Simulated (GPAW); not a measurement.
# CsCaBr₃: crystal density minus free atoms

CsCaBr₃, cubic, space group Pm3̄m (No. 221), a = 5.765 Å. Plotted is the PBE density from GPAW (a 450 eV cutoff and 4 × 4 × 4 k-points) minus the superposed densities of free spherical atoms, in a plane that holds the shortest Br–Ca distance. The cell and the atoms were relaxed with PBE first. Red marks more electrons than in the free atoms, blue fewer; grey discs hide the 0.65 Å about each nucleus in or near the plane.

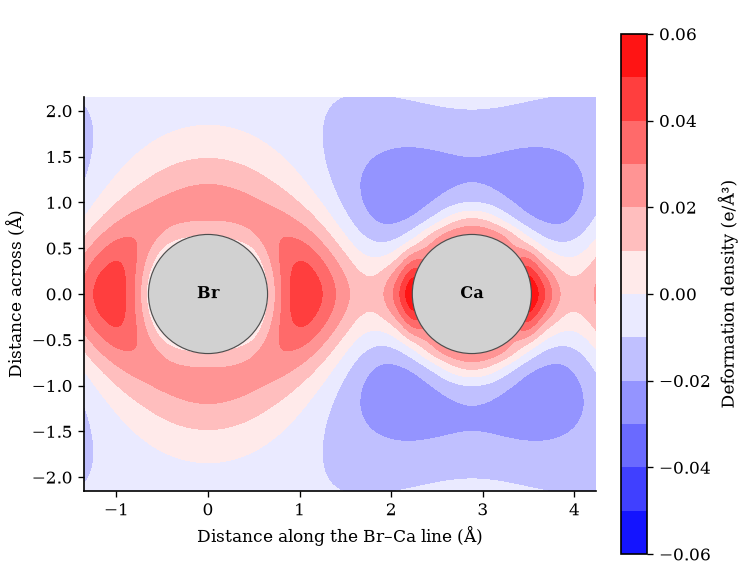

Br and Ca are 2.88 Å apart. Halfway between them the deformation density is 0.027 e/Å³. Hardly any density gathers halfway, as is usual where the bonding is mostly ionic. Counted over the region closer to an atom than to any other, the charges are Br −0.15 e, Ca +0.21 e and Cs +0.25 e (positive where electrons were lost). The run says nothing on whether this crystal structure is the stable one.

Unless a measurement is named, the values are calculated.

Measured cost: 8.4 s on 4 MPI ranks of Intel Xeon Platinum 8375C at 2.90GHz (Ice Lake), shared host (GPAW, SCF and density, PBE, CsCaBr3, 5 atoms, k-mesh 4×4×4, cutoff 450 eV).
